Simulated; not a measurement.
Geometry relaxation, with input and output: Gd$_{2}$SO$_{2}$ (part 1 of 2)

The run: geometry relaxation of Gd$_{2}$SO$_{2}$ (P-3m1, 5 atoms in the cell). Method and program: DFT PBE, spin-orbit coupling, plane waves, PAW.

It belongs to a series of runs on one base structure; here: volume 17.328 Å³/atom. Figures and captions count atoms from 1; the log counts them from 0 in places.

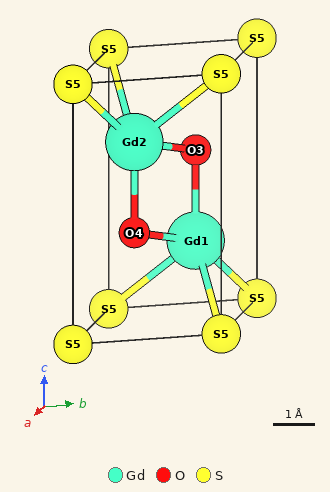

*The input geometry (ball-and-stick view of the cell of the calculation, seen slightly off an axis; atoms are numbered from 1 in the order of the input).*

## Input file
```yaml
crystal:
  lattice:
    - [3.8674899495, 0.0, 0.0]
    - [-1.9337449748, 3.3493445452, 0.0]
    - [0.0, 0.0, 6.6886092915]
  atoms:
    - { symbol: Gd, position: [0.3333333333, 0.6666666667, 0.2811097459], spin: 7.26, spin_axis: [0.0, 0.0, 1.0] }
    - { symbol: Gd, position: [0.6666666667, 0.3333333333, 0.7188902541], spin: 7.26, spin_axis: [0.0, 0.0, 1.0] }
    - { symbol: O, position: [0.3333333333, 0.6666666667, 0.6293166135] }
    - { symbol: O, position: [0.6666666667, 0.3333333333, 0.3706833865] }
    - { symbol: S, position: [0.0, 0.0, 0.0] }
basis:
  ecutwfc: 420
  ecutrho_ratio: 4
kpoints:
  mp_grid: { grid: [8, 8, 4] }
hamiltonian:
  xc: pbe
scf:
  occupations: { method: gaussian, width: 0.05 }
output:
  forces: true
  stress: true
  eigenvalues: true
  populations: true
magnetization:
  noncollinear: true
  spin_orbit: true
relax:
  f_tol: 0.01
  max_steps: 40
  cell: { stress_tol: 0.1, fix: [volume] }
```

Run on 4 threads of Intel Xeon @ 2.50GHz (Skylake/Cascade Lake), 64 GiB of memory available, shared host.

Launch command:
```bash
dft run input.yaml --threads 4 --pin off --max-ram 8192MiB --backend cpu --events-out ev --progress --plain --runs-dir out
```

## What the program printed
```
Gd: projections on atomic orbitals take those of the free atom [Kr 4d10] 4f7 5s2 5p6 5d1 6s2, of charge +0.00 (hamiltonian.pseudopotentials.projection_atoms); the dataset's partial waves leave at most 3.2e-4 of an orbital's norm unspanned inside its sphere
band count auto-derived: 78, from the close of a first SCF at 66 (N_el = 54.0; filled up to band 54; 66 by the electrons, moments and atoms)
Engine: dft, x86_64-unknown-linux-gnu
Pseudopotentials: kind: paw_fr
Pseudopotential: Gd, paw_fr, valence charge 18, recommended cutoff 420 eV (normal), Gd.paw#standard-fr
Pseudopotential: O, paw_fr, valence charge 6, recommended cutoff 420 eV (normal), O.paw#standard-fr
Pseudopotential: S, paw_fr, valence charge 6, recommended cutoff 420 eV (normal), S.paw#standard-fr
Functional definition: PBE
  parameter kappa = 0.804
  parameter beta = 0.06672455060314922
  exchange = pbe_x(kappa = kappa, mu = beta*pi^2/3)
  correlation = pbe_c(beta = beta)
Crystal: 5 atoms, lattice volume = 86.641 Å³
Basis set: ecut = 420 eV, 1715 PW (Γ), exchange–correlation on 54×54×90 points (8 copies of the dense FFT grid, shifted against one another)
Bands: 66, of which v1, the nominal top of the filled ones, is band 54 counted from 1 (53 counted from 0)
Symmetry: 6 space group operations + 6 with time reversal
Magnetic group: BNS 164.89 (UNI 1319), of the structure as read, at distance tolerance 4.4e-5 Å
k-points: 35 of 256 (time reversal used)
Projection manifold: j_resolved (fully-relativistic pseudo-atomic orbitals)
Non-local potential: Gd, projectors of the file, l = 0: 3, l = 1: 4, l = 2: 4, l = 3: 6
Non-local potential: O, projectors of the file, l = 0: 2, l = 1: 4, l = 2: 2
Non-local potential: S, projectors of the file, l = 0: 2, l = 1: 4, l = 2: 4
PAW form: soft (Blöchl's): semilocal exchange-correlation on the pseudo side does not see the compensation charge
PAW one-centre angular grid: Gd, 590 points (default); XC on 64 Gauss nodes
PAW one-centre angular grid: O, 110 points (default); XC on 64 Gauss nodes
PAW one-centre angular grid: S, 110 points (default); XC on 64 Gauss nodes
Initial density: superposition of atomic densities (chi_scale 0.1, normalization cell, long waves kept (reshape's long-wave potential 0.28 eV rms))
Starting moments: Σ|m| = 14.52 μB on 2 of 5 sites
Initial wavefunctions: pseudopotential atomic-orbital guess
Functional: x = pbe(κ = 0.804, μ = 0.2195149727645171), c = pbe(β = 0.06672455060314922)
SCF iter   1: F=—  HF=-20727.362413 eV  |F-HF|=—  |Δ(HF+E_count)|=         —  Δρ=3.97e-1  dr2=1.08e1  dr2_m=3.13e1  ethr=3.10e-3  |M|=1.38e1 ∫|m|=1.38e1 μB  |m|>n=0.0e0 m-floor=0.0e0 τ_xc=7.7e-15 mc-row=0.0e0  β_m=1.00  ⟨swp⟩=6.5  Hψ=10804  notcnv=0
preconditioner: auto → Resta (q_TF=auto, 2.522 Å⁻¹)  ε∞=11.3  [insulator: Δε(μ)=0.152 eV  Ē_g=8.795 eV  σ=0.050 eV  W_gap=0.93  n_scr=22 (ndim 8)  ℏωp=28.2 eV  f_vac=0.000  D(μ)=0.04/eV (n_scr^D=0)  ε∞_Penn≈11.3]
spin=Noncollinear: Resta preconditioning applied to the charge; magnetization (m_x, m_y, m_z) channels mix plain (no charge-response kernel on spin).
SCF iter   2: F=—  HF=-20722.238651 eV  |F-HF|=—  |Δ(HF+E_count)|=    5.12e0  Δρ=6.90e-2  dr2=2.11e0  dr2_m=9.46e-1  ethr=3.10e-3  |M|=1.38e1 ∫|m|=1.38e1 μB  |m|>n=0.0e0 m-floor=0.0e0 τ_xc=1.6e-3 mc-row=0.0e0  β_m=1.00  ⟨swp⟩=4.1  Hψ=6174  notcnv=0  defer=68
SCF iter   3: F=—  HF=-20725.896041 eV  |F-HF|=—  |Δ(HF+E_count)|=    3.66e0  Δρ=2.56e-2  dr2=1.13e0  dr2_m=1.13e-2  ethr=3.10e-3  |M|=1.38e1 ∫|m|=1.38e1 μB  |m|>n=0.0e0 m-floor=0.0e0 τ_xc=1.8e-3 mc-row=0.0e0  β_m=1.00  ⟨swp⟩=2.7  Hψ=4807  notcnv=0  defer=163
SCF iter   4: F=—  HF=-20729.197909 eV  |F-HF|=—  |Δ(HF+E_count)|=    3.30e0  Δρ=9.88e-3  dr2=1.98e-1  dr2_m=2.24e-3  ethr=2.09e-3  |M|=1.39e1 ∫|m|=1.39e1 μB  |m|>n=0.0e0 m-floor=0.0e0 τ_xc=1.8e-3 mc-row=0.0e0  β_m=1.00  ⟨swp⟩=3.2  Hψ=4565  notcnv=0  defer=171
SCF iter   5: F=—  HF=-20730.837564 eV  |F-HF|=—  |Δ(HF+E_count)|=    1.64e0  Δρ=8.16e-3  dr2=6.01e-2  dr2_m=3.01e-3  ethr=3.67e-4  |M|=1.39e1 ∫|m|=1.39e1 μB  |m|>n=0.0e0 m-floor=0.0e0 τ_xc=1.7e-3 mc-row=0.0e0  β_m=1.00  ⟨swp⟩=4.2  Hψ=5165  notcnv=0  defer=193
SCF iter   6: F=—  HF=-20731.591986 eV  |F-HF|=—  |Δ(HF+E_count)|=   7.54e-1  Δρ=3.48e-3  dr2=1.24e-2  dr2_m=2.98e-4  ethr=1.11e-4  |M|=1.39e1 ∫|m|=1.39e1 μB  |m|>n=0.0e0 m-floor=0.0e0 τ_xc=1.4e-3 mc-row=0.0e0  β_m=1.00  ⟨swp⟩=3.9  Hψ=4651  notcnv=0  defer=193
SCF iter   7: F=—  HF=-20731.996526 eV  |F-HF|=—  |Δ(HF+E_count)|=   4.05e-1  Δρ=2.70e-3  dr2=5.08e-3  dr2_m=1.64e-4  ethr=2.30e-5  |M|=1.39e1 ∫|m|=1.39e1 μB  |m|>n=0.0e0 m-floor=0.0e0 τ_xc=1.3e-3 mc-row=0.0e0  β_m=0.30  ⟨swp⟩=2.0  Hψ=4234  notcnv=0  defer=193
Mixer restart at iter 7: flushing history
spin-set hold released at iteration 7 (site moments contracting): the magnetisation degrees of freedom join the quasi-Newton model from the next iteration; the mixer history was flushed
SCF iter   8: F=—  HF=-20732.190696 eV  |F-HF|=—  |Δ(HF+E_count)|=   1.94e-1  Δρ=1.88e-3  dr2=2.58e-3  dr2_m=1.39e-4  ethr=9.41e-6  |M|=1.39e1 ∫|m|=1.39e1 μB  |m|>n=0.0e0 m-floor=0.0e0 τ_xc=1.2e-3 mc-row=0.0e0  β_m=0.65  ⟨swp⟩=2.6  Hψ=4691  notcnv=0  defer=197
SCF iter   9: F=—  HF=-20732.386840 eV  |F-HF|=—  |Δ(HF+E_count)|=   1.96e-1  Δρ=1.04e-3  dr2=9.82e-4  dr2_m=7.18e-5  ethr=4.77e-6  |M|=1.39e1 ∫|m|=1.39e1 μB  |m|>n=0.0e0 m-floor=0.0e0 τ_xc=9.4e-4 mc-row=0.0e0  β_m=0.68  ⟨swp⟩=3.9  Hψ=4597  notcnv=0  defer=197
SCF iter  10: F=—  HF=-20732.386901 eV  |F-HF|=—  |Δ(HF+E_count)|=   6.07e-5  Δρ=6.77e-4  dr2=4.79e-4  dr2_m=1.51e-5  ethr=1.82e-6  |M|=1.39e1 ∫|m|=1.39e1 μB  |m|>n=0.0e0 m-floor=0.0e0 τ_xc=9.4e-4 mc-row=0.0e0  β_m=0.66  ⟨swp⟩=2.1  Hψ=3739  notcnv=0  defer=197
SCF iter  11: F=—  HF=-20732.386891 eV  |F-HF|=—  |Δ(HF+E_count)|=   1.03e-5  Δρ=2.49e-4  dr2=1.21e-4  dr2_m=2.88e-6  ethr=8.88e-7  |M|=1.39e1 ∫|m|=1.39e1 μB  |m|>n=0.0e0 m-floor=0.0e0 τ_xc=9.3e-4 mc-row=0.0e0  β_m=0.83  ⟨swp⟩=2.0  Hψ=3646  notcnv=0  defer=197
SCF iter  12: F=—  HF=-20732.386937 eV  |F-HF|=—  |Δ(HF+E_count)|=   4.59e-5  Δρ=1.63e-4  dr2=4.80e-5  dr2_m=8.02e-7  ethr=2.24e-7  |M|=1.39e1 ∫|m|=1.39e1 μB  |m|>n=0.0e0 m-floor=0.0e0 τ_xc=9.3e-4 mc-row=0.0e0  β_m=0.78  ⟨swp⟩=2.0  Hψ=3204  notcnv=0  defer=197
SCF iter  13: F=—  HF=-20732.387132 eV  |F-HF|=—  |Δ(HF+E_count)|=   1.95e-4  Δρ=7.68e-5  dr2=1.33e-5  dr2_m=2.45e-8  ethr=8.88e-8  |M|=1.39e1 ∫|m|=1.39e1 μB  |m|>n=0.0e0 m-floor=0.0e0 τ_xc=9.2e-4 mc-row=0.0e0  β_m=0.85  ⟨swp⟩=2.0  Hψ=4090  notcnv=0  defer=197
SCF iter  14: F=—  HF=-20732.387135 eV  |F-HF|=—  |Δ(HF+E_count)|=   2.90e-6  Δρ=1.91e-5  dr2=8.67e-7  dr2_m=7.53e-9  ethr=2.46e-8  |M|=1.39e1 ∫|m|=1.39e1 μB  |m|>n=0.0e0 m-floor=0.0e0 τ_xc=9.3e-4 mc-row=0.0e0  β_m=0.89  ⟨swp⟩=2.0  Hψ=3595  notcnv=0  defer=197
SCF iter  15: F=-20732.387135 eV  HF=-20732.387135 eV  |F-HF|=1.49e-9  |Δ(HF+E_count)|=   1.73e-7  Δρ=7.62e-6  dr2=6.75e-8  dr2_m=2.11e-9  ethr=1.85e-10  |M|=1.39e1 ∫|m|=1.39e1 μB  |m|>n=0.0e0 m-floor=0.0e0 τ_xc=9.3e-4 mc-row=0.0e0  ⟨swp⟩=15.0  Hψ=16891  notcnv=0
SCF 1, on 66 bands, converged in 15 iterations: F = -20732.387135 eV; the run's SCF on all bands comes behind
  greatest PAW one-centre occupation: 0.988 electrons in one spin orbital (limit 2), on the Gd atom at site 1 (counted from 0), in its partial waves of l = 0
Bands: 78, of which v1, the nominal top of the filled ones, is band 54 counted from 1 (53 counted from 0)
Projection manifold: j_resolved (fully-relativistic pseudo-atomic orbitals)
Initial density: handed on by an earlier stage of this run
Starting moments: Σ|m| = 14.52 μB on 2 of 5 sites; this step starts from the density that it was given
iter 1 solved again at ethr=9.05e-8 eV; its pass at ethr=3.10e-3 eV (dr2=4.89e-5 eV) is discarded
SCF iter   1: F=—  HF=-20732.387135 eV  |F-HF|=—  |Δ(HF+E_count)|=         —  Δρ=7.57e-6  dr2=6.68e-8  dr2_m=2.04e-9  ethr=9.05e-8  |M|=1.39e1 ∫|m|=1.39e1 μB  |m|>n=0.0e0 m-floor=0.0e0 τ_xc=9.3e-4 mc-row=0.0e0  β_m=0.30  ⟨swp⟩=4.0  Hψ=20884  notcnv=0
preconditioner: auto → Resta (q_TF=auto, 2.522 Å⁻¹)  ε∞=6.7  [insulator: Δε(μ)=1.922 eV  Ē_g=11.764 eV  σ=0.050 eV  W_gap=1.00  n_scr=22 (ndim 8)  ℏωp=28.2 eV  f_vac=0.025  D(μ)=0.00/eV (n_scr^D=0)  ε∞_Penn≈6.7]
spin=Noncollinear: Resta preconditioning applied to the charge; magnetization (m_x, m_y, m_z) channels mix plain (no charge-response kernel on spin).
SCF iter   2: F=-20732.387135 eV  HF=-20732.387135 eV  |F-HF|=3.50e-9  |Δ(HF+E_count)|=   1.06e-7  Δρ=5.86e-6  dr2=4.34e-8  dr2_m=1.03e-9  ethr=1.24e-10  |M|=1.39e1 ∫|m|=1.39e1 μB  |m|>n=0.0e0 m-floor=0.0e0 τ_xc=9.3e-4 mc-row=0.0e0  ⟨swp⟩=10.0  Hψ=13168  notcnv=0
SCF 2 converged in 2 iterations: F = -20732.387135 eV  dr2 = 4.34e-8
relax step   1: F+E_penalty+E_count = -20732.38713498 eV  Δ(F+E_penalty+E_count) = +0.000e0 eV  max|allowed force component| = 2.087e-2 eV/Å  Δτ_max = 0.0000 Å  P = -0.042 GPa  Ω = 86.641 Å³  fix = [volume]  reactions: volume -0.042 GPa  (17 SCF iters, dr2 threshold 1.00e-7 eV, accepted)
Basis set: ecut = 420 eV, 1727 PW (Γ), exchange–correlation on 54×54×90 points (8 copies of the dense FFT grid, shifted against one another)
Projection manifold: j_resolved (fully-relativistic pseudo-atomic orbitals)
Initial wavefunctions: those handed on with the density
iter 1 solved again at ethr=1.61e-7 eV; its pass at ethr=3.10e-3 eV (dr2=8.68e-5 eV) is discarded
SCF iter   1: F=—  HF=-20732.386183 eV  |F-HF|=—  |Δ(HF+E_count)|=         —  Δρ=3.61e-3  dr2=9.24e-5  dr2_m=2.59e-3  ethr=1.61e-7  |M|=1.39e1 ∫|m|=1.39e1 μB  |m|>n=0.0e0 m-floor=0.0e0 τ_xc=9.3e-4 mc-row=0.0e0  β_m=0.30  ⟨swp⟩=2.4  Hψ=10356  notcnv=0  defer=1
preconditioner: auto → Resta (q_TF=auto, 2.522 Å⁻¹)  ε∞=6.7  [insulator: Δε(μ)=1.901 eV  Ē_g=11.767 eV  σ=0.050 eV  W_gap=1.00  n_scr=22 (ndim 8)  ℏωp=28.2 eV  f_vac=0.025  D(μ)=0.00/eV (n_scr^D=0)  ε∞_Penn≈6.7]
spin=Noncollinear: Resta preconditioning applied to the charge; magnetization (m_x, m_y, m_z) channels mix plain (no charge-response kernel on spin).
SCF iter   2: F=—  HF=-20732.386598 eV  |F-HF|=—  |Δ(HF+E_count)|=   4.15e-4  Δρ=2.61e-3  dr2=3.57e-5  dr2_m=1.35e-3  ethr=1.61e-7  |M|=1.39e1 ∫|m|=1.39e1 μB  |m|>n=0.0e0 m-floor=0.0e0 τ_xc=9.3e-4 mc-row=0.0e0  β_m=0.65  ⟨swp⟩=2.1  Hψ=4222  notcnv=0
SCF iter   3: F=—  HF=-20732.387089 eV  |F-HF|=—  |Δ(HF+E_count)|=   4.91e-4  Δρ=1.61e-4  dr2=1.85e-5  dr2_m=6.42e-7  ethr=6.61e-8  |M|=1.39e1 ∫|m|=1.39e1 μB  |m|>n=0.0e0 m-floor=0.0e0 τ_xc=9.3e-4 mc-row=0.0e0  β_m=0.59  ⟨swp⟩=2.0  Hψ=4618  notcnv=0
SCF iter   4: F=—  HF=-20732.387084 eV  |F-HF|=—  |Δ(HF+E_count)|=   4.73e-6  Δρ=2.41e-5  dr2=3.75e-7  dr2_m=8.65e-8  ethr=3.42e-8  |M|=1.39e1 ∫|m|=1.39e1 μB  |m|>n=0.0e0 m-floor=0.0e0 τ_xc=9.3e-4 mc-row=0.0e0  β_m=0.70  ⟨swp⟩=2.0  Hψ=4055  notcnv=0
SCF iter   5: F=—  HF=-20732.387084 eV  |F-HF|=—  |Δ(HF+E_count)|=   1.00e-8  Δρ=1.23e-5  dr2=1.11e-7  dr2_m=7.57e-9  ethr=6.95e-10  |M|=1.39e1 ∫|m|=1.39e1 μB  |m|>n=0.0e0 m-floor=0.0e0 τ_xc=9.3e-4 mc-row=0.0e0  β_m=0.65  ⟨swp⟩=2.0  Hψ=4620  notcnv=0
SCF iter   6: F=-20732.387084 eV  HF=-20732.387084 eV  |F-HF|=9.86e-9  |Δ(HF+E_count)|=   2.84e-8  Δρ=3.97e-6  dr2=2.09e-8  dr2_m=1.19e-9  ethr=5.04e-11  |M|=1.39e1 ∫|m|=1.39e1 μB  |m|>n=0.0e0 m-floor=0.0e0 τ_xc=9.3e-4 mc-row=0.0e0  ⟨swp⟩=9.4  Hψ=16410  notcnv=0
SCF 3 converged in 6 iterations: F = -20732.387084 eV  dr2 = 2.09e-8
relax step   2: F+E_penalty+E_count = -20732.38708409 eV  Δ(F+E_penalty+E_count) = +5.089e-5 eV  max|allowed force component| = 3.750e-2 eV/Å  Δτ_max = 0.0028 Å  P = +0.022 GPa  Ω = 86.641 Å³  energy of the carried Pulay correction = +6.737e-16 eV  fix = [volume]  (6 SCF iters, dr2 threshold 2.72e-8 eV, rejected (line search))
Projection manifold: j_resolved (fully-relativistic pseudo-atomic orbitals)
iter 1 solved again at ethr=7.03e-8 eV; its pass at ethr=3.10e-3 eV (dr2=3.80e-5 eV) is discarded
SCF iter   1: F=—  HF=-20732.386803 eV  |F-HF|=—  |Δ(HF+E_count)|=         —  Δρ=2.28e-3  dr2=4.13e-5  dr2_m=1.03e-3  ethr=7.03e-8  |M|=1.39e1 ∫|m|=1.39e1 μB  |m|>n=0.0e0 m-floor=0.0e0 τ_xc=9.3e-4 mc-row=0.0e0  β_m=0.30  ⟨swp⟩=2.8  Hψ=9782  notcnv=0
preconditioner: auto → Resta (q_TF=auto, 2.522 Å⁻¹)  ε∞=6.7  [insulator: Δε(μ)=1.918 eV  Ē_g=11.765 eV  σ=0.050 eV  W_gap=1.00  n_scr=22 (ndim 8)  ℏωp=28.2 eV  f_vac=0.025  D(μ)=0.00/eV (n_scr^D=0)  ε∞_Penn≈6.7]
spin=Noncollinear: Resta preconditioning applied to the charge; magnetization (m_x, m_y, m_z) channels mix plain (no charge-response kernel on spin).
SCF iter   2: F=—  HF=-20732.386968 eV  |F-HF|=—  |Δ(HF+E_count)|=   1.64e-4  Δρ=1.65e-3  dr2=1.63e-5  dr2_m=5.39e-4  ethr=7.03e-8  |M|=1.39e1 ∫|m|=1.39e1 μB  |m|>n=0.0e0 m-floor=0.0e0 τ_xc=9.3e-4 mc-row=0.0e0  β_m=0.65  ⟨swp⟩=2.1  Hψ=4045  notcnv=0
SCF iter   3: F=—  HF=-20732.387161 eV  |F-HF|=—  |Δ(HF+E_count)|=   1.94e-4  Δρ=1.08e-4  dr2=8.31e-6  dr2_m=2.74e-7  ethr=3.01e-8  |M|=1.39e1 ∫|m|=1.39e1 μB  |m|>n=0.0e0 m-floor=0.0e0 τ_xc=9.3e-4 mc-row=0.0e0  β_m=0.58  ⟨swp⟩=2.0  Hψ=4618  notcnv=0
SCF iter   4: F=—  HF=-20732.387159 eV  |F-HF|=—  |Δ(HF+E_count)|=   1.93e-6  Δρ=1.37e-5  dr2=1.01e-7  dr2_m=3.61e-8  ethr=1.54e-8  |M|=1.39e1 ∫|m|=1.39e1 μB  |m|>n=0.0e0 m-floor=0.0e0 τ_xc=9.3e-4 mc-row=0.0e0  β_m=0.71  ⟨swp⟩=2.0  Hψ=4056  notcnv=0
SCF iter   5: F=—  HF=-20732.387159 eV  |F-HF|=—  |Δ(HF+E_count)|=   2.08e-7  Δρ=7.55e-6  dr2=3.52e-8  dr2_m=2.92e-9  ethr=1.86e-10  |M|=1.39e1 ∫|m|=1.39e1 μB  |m|>n=0.0e0 m-floor=0.0e0 τ_xc=9.3e-4 mc-row=0.0e0  β_m=0.65  ⟨swp⟩=2.0  Hψ=4620  notcnv=0
SCF iter   6: F=—  HF=-20732.387159 eV  |F-HF|=—  |Δ(HF+E_count)|=   1.76e-8  Δρ=2.02e-6  dr2=3.72e-9  dr2_m=4.48e-10  ethr=6.52e-11  |M|=1.39e1 ∫|m|=1.39e1 μB  |m|>n=0.0e0 m-floor=0.0e0 τ_xc=9.3e-4 mc-row=0.0e0  β_m=0.61  ⟨swp⟩=2.0  Hψ=4620  notcnv=0
SCF iter   7: F=-20732.387159 eV  HF=-20732.387159 eV  |F-HF|=1.35e-9  |Δ(HF+E_count)|=   1.24e-9  Δρ=9.28e-7  dr2=9.82e-10  dr2_m=5.99e-11  ethr=1.85e-12  |M|=1.39e1 ∫|m|=1.39e1 μB  |m|>n=0.0e0 m-floor=0.0e0 τ_xc=9.3e-4 mc-row=0.0e0  ⟨swp⟩=10.1  Hψ=14448  notcnv=0
SCF 4 converged in 7 iterations: F = -20732.387159 eV  dr2 = 9.82e-10
```

Timing: the PBE fixed-volume relaxation with spin-orbit coupling behind this (5 atoms in its input) needed 1.7 min of wall time on 4 threads of Intel Xeon Platinum 8259CL (Skylake/Cascade Lake). The machine was shared, and the program was a development build.
